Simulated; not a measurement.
# Layer-resolved density of states of 1T-NbTe₂ monolayer

The density of states of 1T-NbTe₂ monolayer, projected onto the atoms of each layer (PBE-D3(BJ), 12 × 12 k-points in the plane). Symbols along the top name the layers, the dashed line is the Fermi level. The brightest or darkest 1 % of values share one colour.

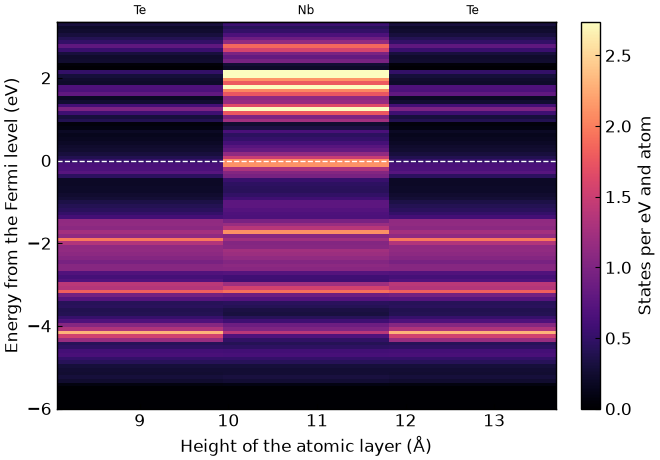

Within 1 eV of the Fermi level the Nb layer at 10.9 Å has the most states, 0.85 per eV and atom, and the Te layers at 9.0 and 12.8 Å the fewest, 0.31. Only some of the empty bands were computed, so the map stops below the last of them and may lack states near its top. Spin–orbit coupling is left out. Whether such a sheet can be made isn't tested here.

Run time: 13 s on 2 threads of Arm Neoverse V1, shared host (SCF, bands and DOS, PBE-D3(BJ), NbTe2, 3 atoms, k-mesh 12×12×1, cutoff 420 eV).
